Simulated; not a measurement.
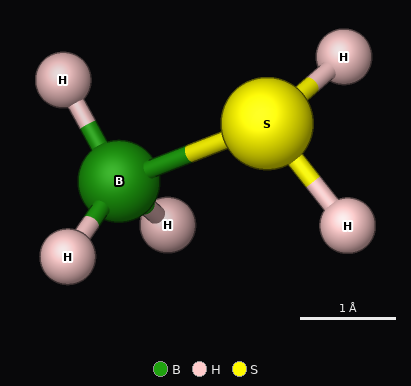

*The structure as given in the input (ball-and-stick view, seen at a tilt).*

Bond lengths as drawn: B–H 1.22 Å, B–S 2.06 Å and H–S 1.37 Å.

# Nudged elastic band, with input and output: BH₅S

- system: BH₅S
- method: RKS BLYP/def2-SVP

It belongs to a series of runs on one base structure; here: band between the two ends.

Log:
```
Engine: dft, aarch64-unknown-linux-gnu
Functional definition: BLYP
  parameter beta = 0.0042
  parameter a = 0.04918
  parameter b = 0.132
  parameter c = 0.2533
  parameter d = 0.349
  exchange = b88_x(beta = beta)
  correlation = lyp_c(a = a, b = b, c = c, d = d)
649 factors; their error is unknown
mean field evaluation 1: about -11582.9078 eV, gradient 3.4e1 eV
mean field evaluation 2: about -11576.8215 eV, gradient 5.0e1 eV
mean field evaluation 4: about -11587.4586 eV, gradient 2.6e0 eV
mean field evaluation 8: about -11587.4815 eV, gradient 1.3e-2 eV
mean field -11587.45604285 eV, -425.8311553150 hartree, gradient 5.4e-5 eV, S^2 0.000000; 0 other end points of the search recorded, 0 dependent functions left out
the calculation of the forces begins
reference -11587.45633693 eV, -425.8311661222 hartree; 13, 13 occupied and 44, 44 virtual orbitals, 649 factors
649 factors; their error is unknown
mean field evaluation 16: about -11584.9084 eV, gradient 2.7e1 eV
mean field -11587.80282325 eV, -425.8438992596 hartree, gradient 2.9e-5 eV, S^2 0.000000; 0 other end points of the search recorded, 0 dependent functions left out
[... from here on the field's lines of each further geometry are left out, up to the last ...]
NEB iter   1: max|band force component| = 6.622e0 eV/Å  barrier→ = 2.9279 eV  barrier← = 3.2747 eV  Δτ_max = 0.1963 Å  (208 SCF iters)
NEB iter   2: max|band force component| = 4.510e0 eV/Å  barrier→ = 2.1599 eV  barrier← = 2.5066 eV  Δτ_max = 0.2000 Å  (171 SCF iters)
NEB iter   3: max|band force component| = 2.806e0 eV/Å  barrier→ = 1.6932 eV  barrier← = 2.0400 eV  Δτ_max = 0.2000 Å  (167 SCF iters)
NEB iter   4: max|band force component| = 1.635e0 eV/Å  barrier→ = 0.8642 eV  barrier← = 1.2109 eV  Δτ_max = 0.2000 Å  (164 SCF iters)
NEB iter   5: max|band force component| = 1.533e0 eV/Å  barrier→ = 0.5493 eV  barrier← = 0.8960 eV  Δτ_max = 0.0992 Å  (161 SCF iters)
NEB iter   6: max|band force component| = 7.842e-1 eV/Å  barrier→ = 0.4509 eV  barrier← = 0.7977 eV  Δτ_max = 0.0997 Å  (154 SCF iters)
NEB iter   7: max|band force component| = 9.496e-1 eV/Å  barrier→ = 0.4745 eV  barrier← = 0.8213 eV  Δτ_max = 0.0503 Å  (154 SCF iters)
NEB iter   8: max|band force component| = 6.187e-1 eV/Å  barrier→ = 0.4513 eV  barrier← = 0.7980 eV  Δτ_max = 0.0509 Å  (149 SCF iters)
NEB iter   9: max|band force component| = 3.729e-1 eV/Å  barrier→ = 0.4327 eV  barrier← = 0.7795 eV  Δτ_max = 0.0500 Å  (149 SCF iters)
NEB iter  10: max|band force component| = 1.650e-1 eV/Å  barrier→ = 0.4083 eV  barrier← = 0.7551 eV  Δτ_max = 0.0709 Å  (154 SCF iters)
NEB iter  11: max|band force component| = 8.630e-2 eV/Å  barrier→ = 0.3912 eV  barrier← = 0.7380 eV  Δτ_max = 0.0338 Å  (142 SCF iters)
NEB iter  12: max|band force component| = 5.844e-2 eV/Å  barrier→ = 0.3790 eV  barrier← = 0.7257 eV  Δτ_max = 0.0841 Å  (145 SCF iters)
NEB iter  13: max|band force component| = 1.114e-1 eV/Å  barrier→ = 0.3719 eV  barrier← = 0.7186 eV  Δτ_max = 0.0282 Å  (146 SCF iters)
the calculation of the forces begins
reference -11587.79806682 eV, -425.8437244639 hartree; 13, 13 occupied and 44, 44 virtual orbitals, 649 factors
649 factors; their error is unknown
mean field -11587.08142593 eV, -425.8173883972 hartree, gradient 1.1e-5 eV, S^2 0.000000; 1 other end points of the search recorded, 0 dependent functions left out
the calculation of the forces begins
reference -11587.08170784 eV, -425.8173987572 hartree; 13, 13 occupied and 44, 44 virtual orbitals, 649 factors
NEB iter  14: max|band force component| = 2.991e-2 eV/Å  barrier→ = 0.3746 eV  barrier← = 0.7214 eV  Δτ_max = 0.0000 Å  (273 SCF iters)
```

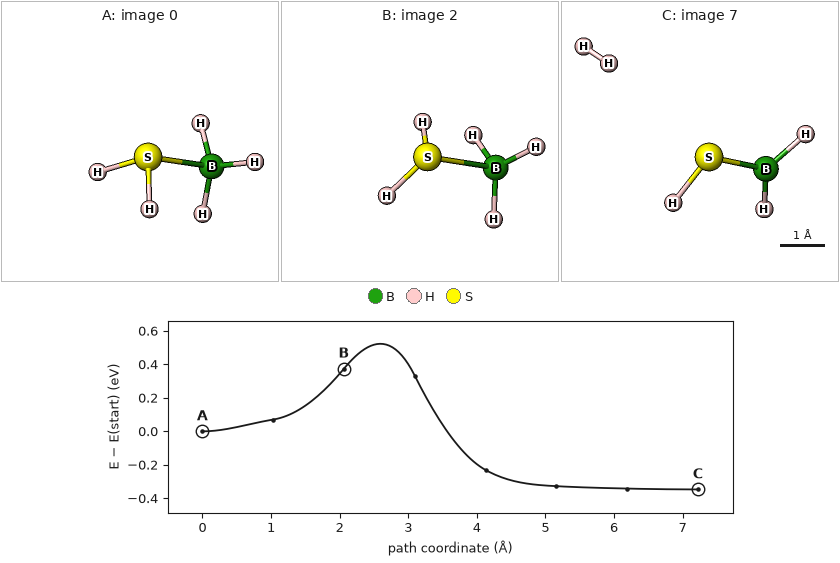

*Images of the last band (counted from 0; ball-and-stick, seen at a tilt) above the energy along the path; the line is a cubic interpolation that uses the forces.*

The highest image is number 2, 0.375 eV above the start and 0.721 eV above the end; the end lies 0.347 eV below the start. The path is 7.22 Å long. The band converged in 14 iterations.

```
Total energy: -11587.08170784 eV, -425.8173987572 hartree
Atom 0 at    -0.049871    -0.027578     0.049034 Å, force    -0.079896     0.251327     0.045661 eV/Å
Atom 1 at    -0.319808     0.270929     1.211846 Å, force    -0.011677     0.103085    -0.140321 eV/Å
Atom 2 at     1.052077     0.309907    -0.329114 Å, force     0.003851     0.039694    -0.061099 eV/Å
Atom 3 at    -0.984957    -0.074909    -0.717744 Å, force     0.003074     0.016495    -0.103531 eV/Å
Atom 4 at     0.423854    -2.200643     0.403664 Å, force    -0.016494     0.063305     0.167893 eV/Å
Atom 5 at    -0.847254    -2.701091     0.413137 Å, force    -0.001214     0.021168     0.041172 eV/Å
Atom 6 at     0.189959    -1.413813     1.512476 Å, force     0.102357    -0.495074     0.050224 eV/Å
Dipole moment:    -0.088907    -0.567301     0.227027 e Å
this run last wrote the band of iteration 14 to [file]
```

The last band as extended XYZ (Å, eV, eV/Å):
```
7
Properties=species:S:1:pos:R:3:forces:R:3 image=0 energy=-11587.45604
B     0.0318    0.0158    0.0713    0.0144   0.0001   0.0049
H     0.3469    0.6907    1.0402   -0.0033  -0.0023  -0.0008
H     0.8660   -0.0119   -0.8212   -0.0030  -0.0017  -0.0018
H    -1.1367    0.0542   -0.2688   -0.0079   0.0020  -0.0032
S     0.3273   -1.8666    0.8655   -0.0004   0.0032   0.0005
H    -0.2397   -2.6981   -0.0617    0.0000   0.0010   0.0006
H    -0.7317   -2.0214    1.7181    0.0002  -0.0023  -0.0002
7
Properties=species:S:1:pos:R:3:forces:R:3 image=1 energy=-11587.38548
B     0.0248    0.0259    0.0212   -0.0001   0.0024  -0.0014
H    -0.0335    0.5738    1.1089    0.0208   0.0233  -0.0077
H     1.0420    0.2173   -0.6203   -0.0059  -0.0015  -0.0241
H    -1.0164   -0.0437   -0.6069   -0.0065  -0.0007   0.0092
S     0.3582   -1.9837    0.6356    0.0015   0.0211   0.0179
H    -0.7142   -2.6582    0.1233    0.0172  -0.0010  -0.0230
H    -0.1969   -1.9686    1.8814   -0.0270  -0.0436   0.0290
7
Properties=species:S:1:pos:R:3:forces:R:3 image=2 energy=-11587.08143
B    -0.0499   -0.0276    0.0490   -0.0799   0.2513   0.0457
H    -0.3198    0.2709    1.2118   -0.0117   0.1031  -0.1403
H     1.0521    0.3099   -0.3291    0.0039   0.0397  -0.0611
H    -0.9850   -0.0749   -0.7177    0.0031   0.0165  -0.1035
S     0.4239   -2.2006    0.4037   -0.0165   0.0633   0.1679
H    -0.8473   -2.7011    0.4131   -0.0012   0.0212   0.0412
H     0.1900   -1.4138    1.5125    0.1024  -0.4951   0.0502
7
Properties=species:S:1:pos:R:3:forces:R:3 image=3 energy=-11587.12342
B     0.0554   -0.4395   -0.0602    0.1282  -0.4643  -0.0992
H    -0.2751    0.1239    1.4539    0.0687  -0.1350   0.2270
H     1.0152    0.2805   -0.2304   -0.0047  -0.0711   0.0882
H    -1.0248   -0.1187   -0.5074   -0.0183  -0.0340   0.2050
S     0.4986   -2.2750    0.1019    0.0429  -0.0761  -0.3058
H    -0.7716   -2.7447    0.2832    0.0329  -0.0286  -0.1060
H    -0.0336   -0.6637    1.5023   -0.2497   0.8090  -0.0091
7
Properties=species:S:1:pos:R:3:forces:R:3 image=4 energy=-11587.68648
B     0.0742   -0.5569   -0.3718    0.0120  -0.0328  -0.0808
H    -0.2561    0.2633    2.0912   -0.0075   0.0455   0.1293
H     1.0112    0.2037   -0.4383    0.0068  -0.0289  -0.0537
H    -1.0694   -0.1784   -0.4460    0.0004  -0.0301  -0.0113
S     0.4942   -2.2947   -0.2141    0.0017  -0.0120  -0.0383
H    -0.7666   -2.8102   -0.1064    0.0007  -0.0161  -0.0666
H    -0.0236   -0.4639    2.0286   -0.0140   0.0745   0.1212
7
Properties=species:S:1:pos:R:3:forces:R:3 image=5 energy=-11587.78343
B     0.0562   -0.5463   -0.6289    0.0061   0.0019  -0.0254
H    -0.2551    0.1783    2.8909   -0.0029   0.0096   0.0191
H     0.9785    0.2329   -0.6792    0.0000  -0.0010  -0.0052
H    -1.0969   -0.2027   -0.7266   -0.0007  -0.0043   0.0029
S     0.5140   -2.2595   -0.4058    0.0136   0.0092   0.0045
H    -0.7309   -2.8214   -0.3900   -0.0170  -0.0098  -0.0054
H    -0.0018   -0.4184    2.4829    0.0010  -0.0056   0.0095
7
Properties=species:S:1:pos:R:3:forces:R:3 image=6 energy=-11587.79776
B     0.0563   -0.4620   -0.9182   -0.0055   0.0045  -0.0085
H    -0.2343   -0.1972    3.4444    0.0023  -0.0062  -0.0019
H     0.9671    0.3208   -1.0526    0.0037  -0.0027  -0.0005
H    -1.0879   -0.1884   -1.1893   -0.0003  -0.0010  -0.0037
S     0.5127   -2.0698   -0.2851    0.0032   0.0017   0.0022
H    -0.7200   -2.6596   -0.2688   -0.0009   0.0006   0.0031
H    -0.0298   -0.5810    2.8128   -0.0024   0.0031   0.0092
7
Properties=species:S:1:pos:R:3:forces:R:3 image=7 energy=-11587.80282
B     0.0676   -0.4286   -1.1922    0.0039   0.0111  -0.0086
H    -0.2403   -0.5439    3.8532   -0.0006   0.0006   0.0039
H     0.9735    0.3350   -1.4332   -0.0081  -0.0051   0.0039
H    -1.0413   -0.2960   -1.6517    0.0072  -0.0043   0.0042
S     0.4796   -1.7850   -0.1034   -0.0012  -0.0009  -0.0018
H    -0.7340   -2.4120   -0.0606   -0.0020  -0.0006   0.0027
H    -0.0412   -0.7069    3.1310    0.0008  -0.0008  -0.0044
```

The run was set up as follows.

The input:
```yaml
crystal:
  periodic: [false, false, false]
  atoms:
    - { symbol: B, position_ang: [0.031772, 0.015819, 0.071263] }
    - { symbol: H, position_ang: [0.346928, 0.690732, 1.040222] }
    - { symbol: H, position_ang: [0.866026, -0.011938, -0.821247] }
    - { symbol: H, position_ang: [-1.136672, 0.05425, -0.268795] }
    - { symbol: S, position_ang: [0.327288, -1.866565, 0.865472] }
    - { symbol: H, position_ang: [-0.239676, -2.698107, -0.061685] }
    - { symbol: H, position_ang: [-0.731666, -2.02139, 1.718069] }
basis:
  gaussian: { orbitals: def2-SVP }
hamiltonian:
  xc: blyp
neb:
  order_check: false
  images: 6
  f_tol: 0.03
  max_iterations: 60
  climbing: false
  final_atoms:
    - { symbol: B, position_ang: [0.06764473, -0.42857206, -1.19216476] }
    - { symbol: H, position_ang: [-0.2402648, -0.5438793, 3.85319513] }
    - { symbol: H, position_ang: [0.97346242, 0.33503884, -1.43316835] }
    - { symbol: H, position_ang: [-1.04128426, -0.29595848, -1.65165358] }
    - { symbol: S, position_ang: [0.47957023, -1.78495042, -0.10335408] }
    - { symbol: H, position_ang: [-0.73397749, -2.41195361, -0.06057817] }
    - { symbol: H, position_ang: [-0.04115083, -0.70692397, 3.13102282] }
  initial_path:
    images:
      - { positions_ang: [[0.031772, 0.015819, 0.071263], [0.346928, 0.690732, 1.040222], [0.866026, -0.011938, -0.821247], [-1.136672, 0.05425, -0.268795], [0.327288, -1.866565, 0.865472], [-0.239676, -2.698107, -0.061685], [-0.731666, -2.02139, 1.718069]] }
      - { positions_ang: [[0.0037664, 0.01264154, 0.0517312], [0.23197311, 0.49315568, 1.1838311], [0.89203344, 0.01583733, -0.75775607], [-1.1255996, 0.01828057, -0.35917667], [0.28745477, -1.9221334, 0.81373153], [-0.31740871, -2.76257069, -0.09203101], [-0.50821941, -1.69241003, 1.70296891]] }
      - { positions_ang: [[-0.0242392, 0.00946408, 0.03219941], [0.11701822, 0.29557936, 1.3274402], [0.91804089, 0.04361265, -0.69426514], [-1.1145272, -0.01768885, -0.44955833], [0.24762153, -1.97770181, 0.76199105], [-0.39514143, -2.82703437, -0.12237701], [-0.28477281, -1.36343006, 1.68786882]] }
      - { positions_ang: [[-0.0522448, 0.00628662, 0.01266761], [0.00206334, 0.09800304, 1.4710493], [0.94404833, 0.07138798, -0.63077421], [-1.1034548, -0.05365828, -0.53994], [0.2077883, -2.03327021, 0.71025058], [-0.47287414, -2.89149806, -0.15272302], [-0.06132622, -1.03445009, 1.67276874]] }
      - { positions_ang: [[-0.04712013, -0.05719782, -0.16782207], [-0.08182135, -0.07837, 1.8729026], [0.95939639, 0.1209561, -0.71819155], [-1.08982798, -0.10368806, -0.73749122], [0.2295429, -2.02161098, 0.57184685], [-0.54348864, -2.85061901, -0.1525649], [0.0373188, -0.84666923, 1.87461928]] }
      - { positions_ang: [[-0.00886517, -0.18098923, -0.50926963], [-0.13463583, -0.23353976, 2.53300011], [0.96408507, 0.19231702, -0.95651715], [-1.07364674, -0.1677782, -1.04221201], [0.31288534, -1.94272413, 0.34677987], [-0.60698492, -2.70439721, -0.12190266], [0.01116226, -0.80008748, 2.29342046]] }
      - { positions_ang: [[0.02938978, -0.30478064, -0.8507172], [-0.18745031, -0.38870953, 3.19309762], [0.96877375, 0.26367793, -1.19484275], [-1.0574655, -0.23186834, -1.34693279], [0.39622779, -1.86383727, 0.12171289], [-0.67048121, -2.55817541, -0.09124041], [-0.01499429, -0.75350572, 2.71222164]] }
      - { positions_ang: [[0.06764473, -0.42857206, -1.19216476], [-0.2402648, -0.5438793, 3.85319513], [0.97346242, 0.33503884, -1.43316835], [-1.04128426, -0.29595848, -1.65165358], [0.47957023, -1.78495042, -0.10335408], [-0.73397749, -2.41195361, -0.06057817], [-0.04115083, -0.70692397, 3.13102282]] }
```

Launched with:
```bash
dft run input.yaml --threads 1 --pin off --max-ram 2048MiB --backend cpu --events-out ev --progress --plain --runs-dir out
```

Summary:

```json
{"quantity": "outcome", "value": "converged"}
{"quantity": "highest image above the start", "value": "0.375 eV"}
{"quantity": "highest image above the end", "value": "0.721 eV"}
{"quantity": "hardware", "value": "1 thread of Arm Neoverse V2, 24 GiB of memory available, shared host"}
{"quantity": "wall time", "value": "73 s"}
{"quantity": "peak memory", "value": "0.097 GiB"}
```

Remarks:

Whether the highest image is a saddle point, and of what order, was not checked.
